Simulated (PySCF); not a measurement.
C$_{7}$H$_{10}$OSi

Input file:

```
{"job": {"kind": "nmr", "xc": "PBE0", "basis": "pcSseg-1"}, "charge": 0, "multiplicity": 1}
C      1.141975     0.460396    -2.833418
C      1.618809    -0.133268    -1.886388
C      2.126860    -0.833252    -0.744784
C      1.423222    -2.155353    -0.322556
Si     1.156051    -0.766126     0.872334
C     -0.412722     0.177124     0.903377
C     -0.905564     0.721151     2.033124
O     -2.014258     1.448572     2.179589
C     -2.783393     1.711575     1.034082
H      0.745625     0.978099    -3.686147
H      3.221866    -0.844081    -0.671083
H      0.598698    -2.469545    -0.971805
H      2.096881    -2.980316    -0.066889
H      1.928937    -0.769244     2.141714
H     -0.930369     0.314160    -0.051055
H     -0.404812     0.609256     3.001614
H     -3.628321     2.332664     1.355342
H     -3.165554     0.778491     0.585176
H     -2.196691     2.255747     0.273988
```

Launched as:

```sh
OMP_NUM_THREADS=1 python probes_run.py task.json out
```

Geometry: PBE0-D3(BJ)/def2-SVP.

The calculation used PBE0/pcSseg-1, SCF density, gas phase, non-relativistic in PySCF 2.14.0.

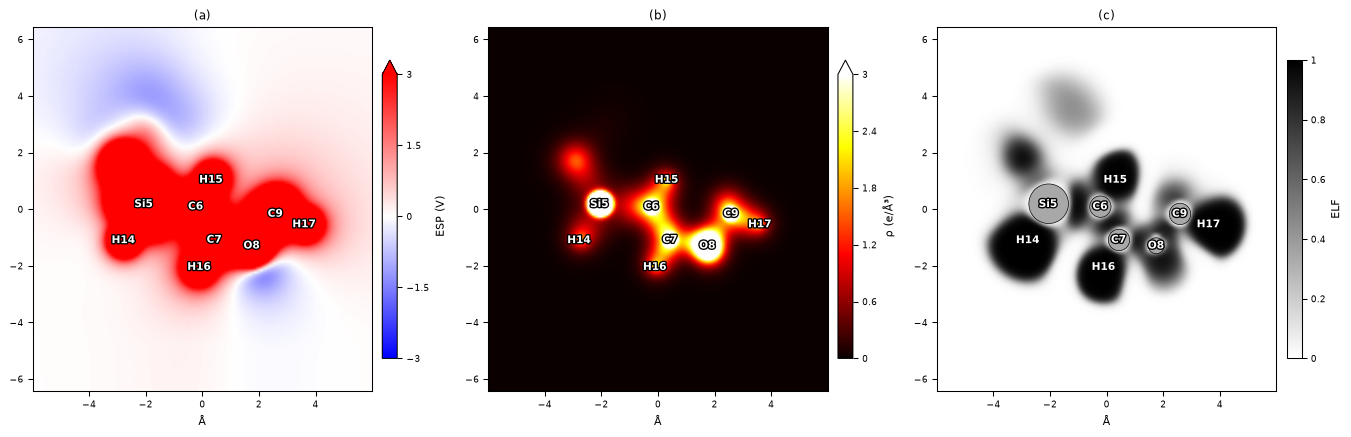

Figure 1. (a) electrostatic potential; (b) total electron density; (c) electron localisation function on the plane of atoms Si5, C6 and C7. Grey discs cover the atomic cores in the ELF map.

Question: Read the bonding off the picture.

Answer:
- Atoms in the plane: Si, C, O and H.
- C–O (1.33 Å): ρ at the midpoint is about 2.4 e/Å³; the ELF peaks at about 0.90 between the atoms; a polar covalent bond.
- C–Si (1.83 Å): ρ at the midpoint is about 0.98 e/Å³; the ELF peaks at about 0.95 between the atoms, as expected for a shared electron pair.
- C–H (1.09 Å): ρ at the midpoint is about 1.9 e/Å³; the ELF climbs to about 1 towards the hydrogen, as it does in any bond to H (a covalent bond by its length).
- C–C (1.35 Å): ρ is about 2.2 e/Å³ halfway; the ELF peaks at about 0.90 between the atoms; a covalent bond.
- C–O (1.40 Å): the density is about 2.1 e/Å³ at the midpoint, with its minimum of 1.8 e/Å³ about 0.5 Å from C; the ELF peaks at about 0.90 between the atoms; a shared but strongly polarised pair.
- The ELF also peaks beside O8, away from the bonds: lone-pair regions.
- In this plane, outside the dense part of the molecule, the potential is most negative (−1.3 V) near O8.

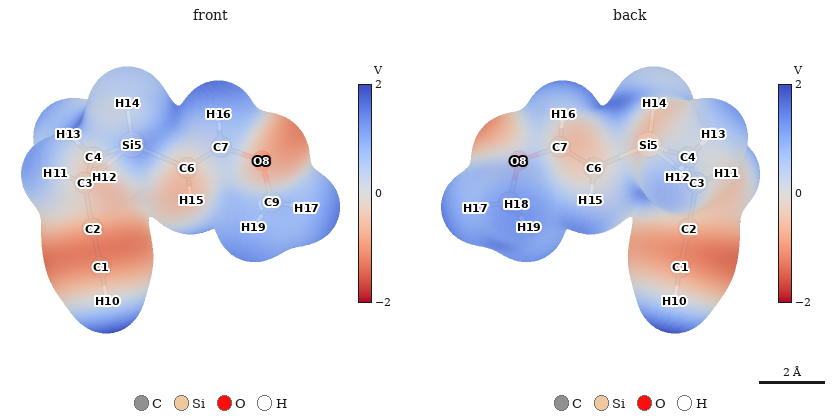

Figure 2. The electrostatic potential painted on the density surface at 0.004 e/bohr³, seen from the front and from behind; red is negative and blue positive.

Question: Describe the electrostatic potential map.

Answer: The most negative region (about −1.3 V) lies over C1 and C2, the most positive (about +1.8 V) over H10.

Time and hardware: the PBE0/pcSseg-1 NMR shielding run behind this (19 atoms in its input) needed 92 s on one thread of Arm Neoverse N1, with a peak memory of 0.93 GiB. The host was shared, so the time is rough.
